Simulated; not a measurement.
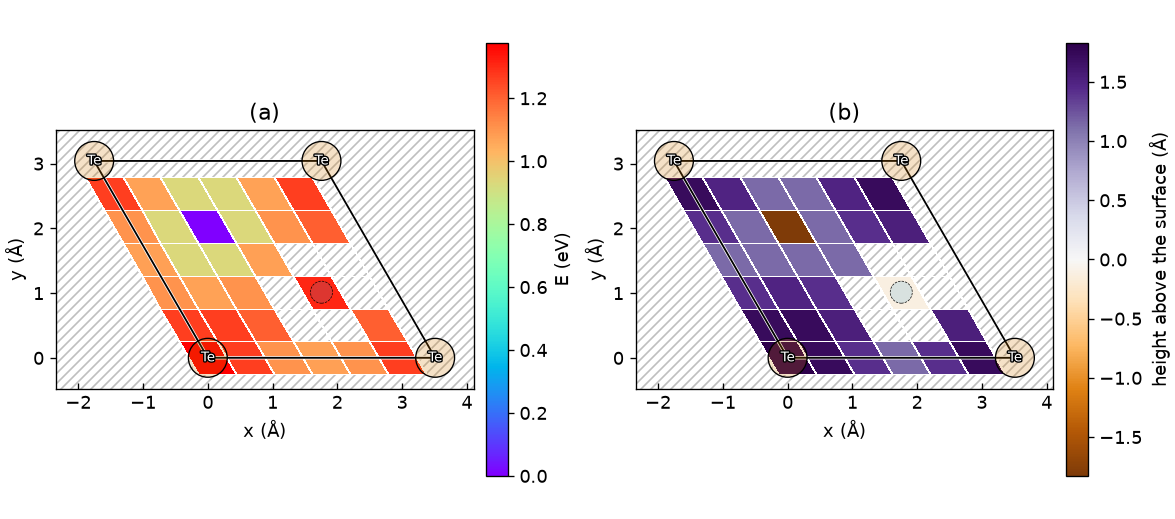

H on a two-dimensional sheet of Te₂W of the 1H type (12 atoms of substrate and one adsorbate in a 2 × 2 cell). 
- H is moved over the surface cell; relaxed at each place: the height of the adsorbate's atoms; substrate rigid; the origin of the map has the adsorbate above Te5.
- Places are given modulo a cell vector. The map is drawn in real space over the plane of the surface.
- The grid has 6 × 6 points; 9 points were computed and 21 follow by symmetry. At 6 points there is no value.
- Places are given in fractions of the 1 × 1 surface cell.
- Energies: eV, counted from the lowest grid point.
- At some places the adsorbate sinks to or below the level of the top layer.
- Method: DFT PBE+D3(BJ), scalar-relativistic, plane waves, PAW. Settings: cutoff 420 eV, k-mesh 6×6×1, gaussian smearing 0.05 eV, spin-polarised.

Panel (a) is the energy and panel (b) the computed height above the surface on the same grid.

Drawn: one coloured cell a grid point, labelled circles for the atoms of the top layer and small ones for the second layer, the outline of one cell of the plane, hatched blanks where no value was computed.

How does the height above the surface vary over the map, and what is it at the lowest grid point?

Answer. It runs from −1.82 Å at a place at or below the level of the top layer, (2/6, 4/6) of the cell vectors to 1.83 Å at the top site over a surface Te atom, (0/6, 0/6) of the cell vectors. At the lowest grid point, a place at or below the level of the top layer, (2/6, 4/6) of the cell vectors, it is −1.82 Å.

```
second ↓, first →   0/6   1/6    2/6   3/6    4/6   5/6
              5/6  1.72  1.49   1.14  1.14   1.49  1.72
              4/6  1.42  1.14  −1.82  1.14   1.42  1.53
              3/6  1.14  1.14   1.14  1.14      –     –
              2/6  1.42  1.49   1.42     –  −0.12     –
              1/6  1.72  1.72   1.53     –      –  1.53
              0/6  1.83  1.72   1.42  1.14   1.42  1.72
```

PAW datasets: the set soft_1.

Cost: the run behind this (13 atoms in its input) needed 66 min (wall time) on 4 threads of Arm Neoverse V2. The command was `dft run input.yaml --threads 4 --pin off --max-ram 12288MiB --backend cpu --events-out ev --progress --plain --runs-dir out`. The host was shared, and the program was a development build.
